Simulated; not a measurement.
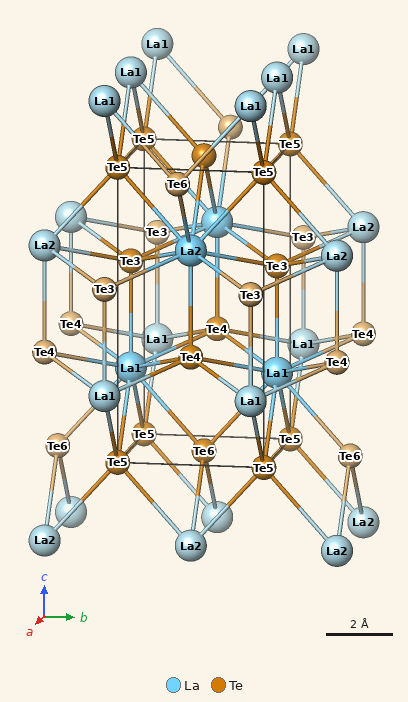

*The structure (ball-and-stick view of the cell of the calculation, seen slightly off an axis; neighbours outside the cell are drawn fainter; atoms are numbered from 1 in the order of the input).*

## Run report: LaTe2, single-point calculation

The run: single-point calculation of LaTe2 (6 atoms in the cell). Method and program: DFT PBEsol, scalar-relativistic, plane waves, PAW, no spin polarisation.

It belongs to a series of runs on one base structure; here: bands on a fine mesh, Fermi surface. Figures and captions count atoms from 1; the log counts them from 0 in places.

**The input**
```yaml
crystal:
  lattice:
    - [4.547664064, 0.0, 0.0]
    - [0.0, 4.547664064, 0.0]
    - [0.0, 0.0, 9.2096761261]
  atoms:
    - { symbol: La, position: [0.5, 0.0, 0.2733183882] }
    - { symbol: La, position: [0.0, 0.5, 0.7266816118] }
    - { symbol: Te, position: [0.5, 0.0, 0.6347060217] }
    - { symbol: Te, position: [0.0, 0.5, 0.3652939783] }
    - { symbol: Te, position: [0.0, 0.0, 0.0] }
    - { symbol: Te, position: [0.5, 0.5, 0.0] }
basis:
  ecutwfc: 420
  ecutrho_ratio: 4
kpoints:
  mp_grid: { grid: [6, 6, 4] }
hamiltonian:
  xc: pbesol
scf:
  occupations: { method: gaussian, width: 0.05 }
output:
  forces: true
  stress: true
  eigenvalues: true
  eigenstates:
    nscf_kmesh: { grid: [10, 10, 6] }
    de_dk: true
    e_range: [-2.5, 2.5]
  write_density: true
  write_potential: true
  elf: true
  volumetric_format: npy
```

Machine: 8 threads of Intel Xeon @ 2.50GHz (Skylake/Cascade Lake), 189 GiB of memory available, shared host.

Run as:
```bash
dft run input.yaml --threads 8 --pin off --max-ram 15360MiB --backend cpu --events-out ev --progress --plain --runs-dir out
```

**Log**
```
Engine: dft, x86_64-unknown-linux-gnu
Pseudopotentials: kind: paw
Pseudopotential: La, paw, valence charge 11, recommended cutoff 420 eV (normal), La.paw
Pseudopotential: Te, paw, valence charge 16, recommended cutoff 420 eV (normal), Te.paw
Functional definition: PBEsol
  exchange = pbesol_x
  correlation = pbesol_c
Crystal: 6 atoms, lattice volume = 190.468 Å³
Basis set: ecut = 420 eV, 3703 PW (Γ), exchange–correlation on 64×64×128 points (8 copies of the dense FFT grid, shifted against one another)
Bands: 52, of which v1, the nominal top of the filled ones, is band 43 counted from 1 (42 counted from 0)
Symmetry: 16 space group operations
Space group: P4/nmm (ITA 129), of the structure as read, at distance tolerance 5.8e-5 Å
k-points: 30 of 144
Non-local potential: La, projectors of the file, l = 0: 3, l = 1: 2, l = 2: 2, l = 3: 3
Non-local potential: Te, projectors of the file, l = 0: 2, l = 1: 2, l = 2: 2, l = 3: 2
PAW form: soft (Blöchl's): semilocal exchange-correlation on the pseudo side does not see the compensation charge
PAW frozen core: La, regenerated for the run's functional, and the local potential with it (the file was generated under x = pbe(κ = 0.804, μ = 0.2195149727645171), c = pbe(β = 0.06672455060314922))
PAW frozen core: Te, regenerated for the run's functional, and the local potential with it (the file was generated under x = pbe(κ = 0.804, μ = 0.2195149727645171), c = pbe(β = 0.06672455060314922))
PAW one-centre angular grid: La, 590 points (default); XC on 64 Gauss nodes
PAW one-centre angular grid: Te, 590 points (default); XC on 64 Gauss nodes
Initial density: superposition of atomic densities (neutral atoms: chi_scale 0, normalization atom), corrected by the library's trained network
Initial wavefunctions: pseudopotential atomic-orbital guess
Functional: x = pbesol(κ = 0.804, μ = 0.12345679012345678), c = pbesol(β = 0.046)
SCF iter   1: F=—  HF=-39937.070683 eV  |F-HF|=—  |Δ(HF+E_count)|=         —  Δρ=3.88e-3  dr2=2.06e-2  ethr=1.77e-3  ⟨swp⟩=8.3  Hψ=6137  notcnv=0
preconditioner: auto → Resta (q_TF=auto, 2.390 Å⁻¹)  ε∞=4.2  [insulator: Δε(μ)=0.107 eV  Ē_g=9.729 eV  σ=0.050 eV  W_gap=0.75  n_scr=46 (ndim 8)  ℏωp=17.4 eV  f_vac=0.000  D(μ)=1.83/eV (n_scr^D=2)  ε∞_Penn≈4.2]
SCF iter   2: F=—  HF=-39937.064938 eV  |F-HF|=—  |Δ(HF+E_count)|=   5.74e-3  Δρ=2.16e-3  dr2=4.39e-3  ethr=2.39e-5  ⟨swp⟩=2.7  Hψ=2715  notcnv=0  defer=57
SCF iter   3: F=—  HF=-39937.066756 eV  |F-HF|=—  |Δ(HF+E_count)|=   1.82e-3  Δρ=4.61e-4  dr2=5.57e-4  ethr=5.10e-6  ⟨swp⟩=2.1  Hψ=2962  notcnv=0  defer=57
SCF iter   4: F=—  HF=-39937.066672 eV  |F-HF|=—  |Δ(HF+E_count)|=   8.43e-5  Δρ=1.76e-4  dr2=5.53e-5  ethr=6.47e-7  ⟨swp⟩=3.0  Hψ=2814  notcnv=0  defer=57
SCF iter   5: F=—  HF=-39937.066678 eV  |F-HF|=—  |Δ(HF+E_count)|=   5.82e-6  Δρ=4.33e-5  dr2=6.50e-6  ethr=6.43e-8  ⟨swp⟩=2.0  Hψ=2770  notcnv=0  defer=57
SCF iter   6: F=—  HF=-39937.066756 eV  |F-HF|=—  |Δ(HF+E_count)|=   7.84e-5  Δρ=1.65e-5  dr2=6.94e-7  ethr=7.56e-9  ⟨swp⟩=2.0  Hψ=2133  notcnv=0  defer=58
SCF iter   7: F=—  HF=-39937.066756 eV  |F-HF|=—  |Δ(HF+E_count)|=   1.85e-7  Δρ=4.25e-6  dr2=5.42e-8  ethr=8.07e-10  ⟨swp⟩=3.0  Hψ=2775  notcnv=0  defer=58
SCF iter   8: F=—  HF=-39937.066756 eV  |F-HF|=—  |Δ(HF+E_count)|=   1.47e-8  Δρ=1.22e-6  dr2=6.55e-9  ethr=6.30e-11  ⟨swp⟩=2.0  Hψ=2771  notcnv=0  defer=58
SCF iter   9: F=—  HF=-39937.066756 eV  |F-HF|=—  |Δ(HF+E_count)|=  6.55e-10  Δρ=2.89e-7  dr2=1.67e-10  ethr=7.62e-12  ⟨swp⟩=2.0  Hψ=2770  notcnv=0  defer=58
SCF iter  10: F=—  HF=-39937.066756 eV  |F-HF|=—  |Δ(HF+E_count)|=  9.46e-11  Δρ=8.67e-8  dr2=1.21e-11  ethr=1.00e-12  ⟨swp⟩=1.6  Hψ=1636  notcnv=0  defer=58
SCF iter  11: F=-39937.066756 eV  HF=-39937.066756 eV  |F-HF|=7.28e-12  |Δ(HF+E_count)|=  7.28e-12  Δρ=2.15e-8  dr2=6.68e-13  ethr=1.00e-12  ⟨swp⟩=14.2  Hψ=8090  notcnv=0
SCF 1 converged in 11 iterations: F = -39937.066756 eV  dr2 = 6.68e-13
  greatest PAW one-centre occupation: 0.998 electrons in one spin orbital (limit 2), on the Te atom at site 5 (counted from 0), in its partial waves of l = 2
```

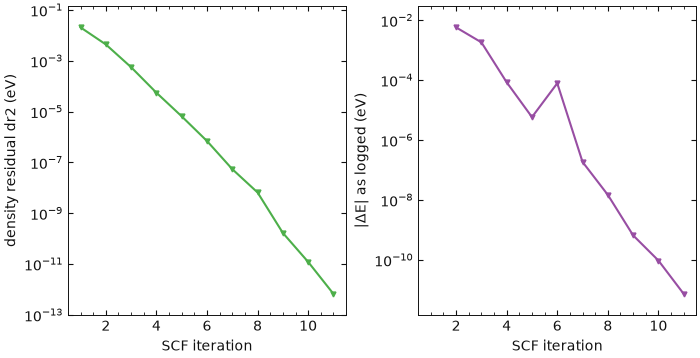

*Convergence of the self-consistent field: density residual dr2 and size of the energy change against the SCF iteration.*

The residual falls at every step.

```
NSCF: frozen V_eff on 84 k-points
SCF converged after 11 iterations
Free energy (F): -39937.066756 eV
Harris-Foulkes:  -39937.066756 eV  (|F-HF|=7.28e-12)
Internal energy: -39937.064471 eV  (E = F + TS)
E sigma→0 (E₀):  -39937.065614 eV
Entropy (-TS):   -0.002285 eV (-0.381 meV/atom)
Fermi energy:    10.880474 eV
--- Per-component energies (eV) ---
  E_band       = -1015.973217
  E_kinetic    = 1106.222939
  E_local      = -5581.584358  (includes V_loc(G=0)·N_el)
  E_nonlocal   = -1033.590664
  E_hartree    = 3430.801897
  E_xc         = -771.252533
  E_vxc        = -712.706934  (∫ρ·V_xc dr)
  E_paw        = -28999.668005  (= ΣΔE_a)
  E_vpaw       = -1655.917304  (= ΣTr[D̂ρ^β])
  E_aug_tail   = -0.000682  (compensation charges beyond the density's cutoff)
  E_ewald      = -8089.831345
  E_core_change = 1.838280  (= ΣΔE_core)
  E_smearing   = -0.002285  (= −TS)
  E_closure    = 0.000000  (closes the sum)
  Σ components = -39937.066756   (vs F -39937.066756, Δ=0.00e0)
--- Forces (eV/Å), atoms counted from 1 ---
  atom   1  La     0.00000000     0.00000000     0.00315014
  atom   2  La     0.00000000     0.00000000    -0.00315014
  atom   3  Te     0.00000000     0.00000000    -0.00163649
  atom   4  Te     0.00000000     0.00000000     0.00163649
  atom   5  Te     0.00000000     0.00000000    -0.00000000
  atom   6  Te     0.00000000     0.00000000    -0.00000000
  max |Σ_I F_I| component: 1.08e-18 eV/Å
--- Stress (GPa, compression-positive) ---
       -1.912637       0.000000       0.000000
        0.000000      -1.912637       0.000000
        0.000000       0.000000      -1.841801
  P = ⅓ Tr σ = -1.8890 GPa (-18.890 kbar)
--- Band table (eV; the first three rows and the last of 30) ---
  k-point 0: bands = ["-26.3389", "-26.3151", "-26.2836", "-26.2515", "-26.2161", "-26.2161", "-26.2014", "-26.2014", "-26.1901", "-26.1587", "-25.4389", "-25.4371", "-25.4266", "-25.4258", "-25.4055", "-25.4055", "-25.4042", "-25.4034", "-25.4034", "-25.4022", "-22.2305", "-22.2261", "-6.1460", "-5.9539", "-5.9006", "-5.9006", "-5.8830", "-5.8830", "-2.0477", "-0.1084", "0.2328", "1.3306", "6.4510", "6.5185", "6.5185", "7.5555", "8.5846", "8.6709", "8.6709", "9.7490", "9.7490", "10.4918", "10.6726", "11.5703", "11.5703", "11.8312", "12.1035", "12.3371", "12.3694", "12.3694", "12.3905", "12.4576"]
  k-point 1: bands = ["-26.3389", "-26.3151", "-26.2836", "-26.2515", "-26.2161", "-26.2161", "-26.2015", "-26.2015", "-26.1902", "-26.1587", "-25.4389", "-25.4371", "-25.4267", "-25.4258", "-25.4055", "-25.4055", "-25.4042", "-25.4034", "-25.4034", "-25.4022", "-22.2302", "-22.2265", "-6.1206", "-5.9836", "-5.8983", "-5.8983", "-5.8852", "-5.8852", "-2.0084", "-0.2167", "0.2891", "1.3307", "6.4485", "6.5199", "6.5199", "7.8175", "8.5586", "8.6486", "8.6486", "9.7849", "9.7849", "9.9243", "10.8463", "11.6043", "11.6043", "11.9250", "12.0107", "12.3214", "12.3214", "12.3914", "12.4063", "12.4677"]
  k-point 2: bands = ["-26.3389", "-26.3151", "-26.2836", "-26.2515", "-26.2161", "-26.2161", "-26.2014", "-26.2014", "-26.1901", "-26.1587", "-25.4389", "-25.4371", "-25.4267", "-25.4258", "-25.4055", "-25.4055", "-25.4042", "-25.4035", "-25.4035", "-25.4022", "-22.2297", "-22.2270", "-6.0683", "-6.0401", "-5.8947", "-5.8947", "-5.8889", "-5.8889", "-1.9666", "-0.3094", "0.3276", "1.3307", "6.4411", "6.5214", "6.5214", "8.2813", "8.5341", "8.6273", "8.6273", "9.2187", "9.8208", "9.8208", "11.1108", "11.6359", "11.6359", "11.6558", "12.1986", "12.2728", "12.2728", "12.3923", "12.4589", "12.4706"]
  k-point 29: bands = ["-26.3006", "-26.3006", "-26.2982", "-26.2982", "-26.2180", "-26.2180", "-26.2002", "-26.2002", "-26.1692", "-26.1692", "-25.4397", "-25.4397", "-25.4251", "-25.4251", "-25.4059", "-25.4059", "-25.4034", "-25.4034", "-25.4024", "-25.4024", "-22.2125", "-22.2125", "-6.0516", "-6.0516", "-6.0428", "-6.0428", "-5.9559", "-5.9559", "-0.3758", "-0.3758", "0.1958", "0.1958", "5.0728", "5.0728", "7.3934", "7.3934", "7.8449", "7.8449", "8.8506", "8.8506", "9.1176", "9.1176", "12.2886", "12.2886", "12.2951", "12.2951", "12.3438", "12.3438", "12.4055", "12.4055", "12.4440", "12.4440"]
--- Fermi surface from the table of eigenstates, both spin states counted (twice the sheets' area in a run without spin) ---
  How far the three rows differ hints at the mesh's error and does not bound it.
  reading                E - E_F (eV)   area (Å⁻²)  resistivity times mean free path along x, y, z (Ω·m²), under one mean free path over the surface
  by tetrahedra               -0.0282       10.769  1.9267e-15  1.9267e-15  5.3410e-14
  by the states' slopes       -0.0019       10.143  2.0382e-15  2.0382e-15  7.0815e-14
  on every second point       -0.0408        9.084  2.2866e-15  2.2866e-15  5.9783e-14
```

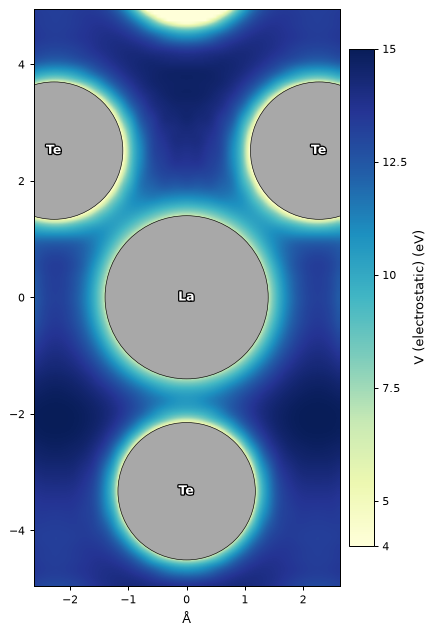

*Electrostatic potential (local pseudopotential plus Hartree) felt by an electron on the (010) plane of the conventional cell. Grey discs, where drawn, cover atomic cores.*

Atoms in the plane: La and Te. Outside the cores the potential energy rises away from the atoms and is highest about 2.6 Å from the nearest atoms; outside the discs it spans about 11 eV, and its zero is arbitrary. In a PAW calculation such maps are meaningful between the atoms, not at the nuclei.

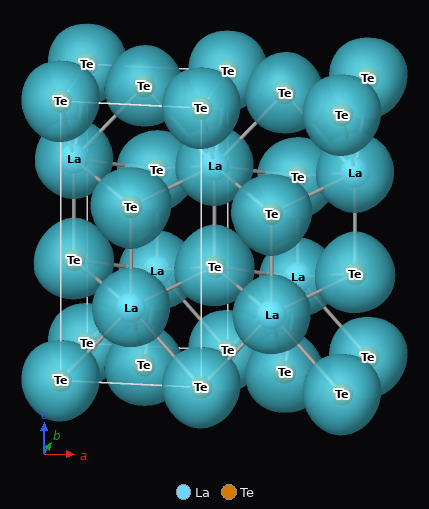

*Isosurface of the valence electron density at 0.3 e/Å³ (cyan), seen slightly off an axis. Sticks mark near contacts. The outline is the cell set on symmetry axes.*

At this value the density breaks into separate islands; it holds about 80 % of the electrons treated as valence (semicore included). It is pinched off along the La–Te (3.33 Å) and La–Te (3.39 Å) contacts. On the grid the lowest density along these lines, outside the cores, is 0.18 e/Å³ (La–Te, 3.33 Å) and 0.16 e/Å³ (La–Te, 3.39 Å).

**Summary**

```tsv
quantity	value
outcome	converged
space group (tolerance 0.01 Å)	P4/nmm (129)
electrons treated	86
free energy	−39937.0668 eV
Fermi energy	10.880 eV
gap on the k-point mesh	none (metallic)
pressure	−1.89 GPa
largest force (length of the vector)	0.003 eV/Å
wall time	17 s (CPU time 2 min)
peak memory	1.1 GiB
```
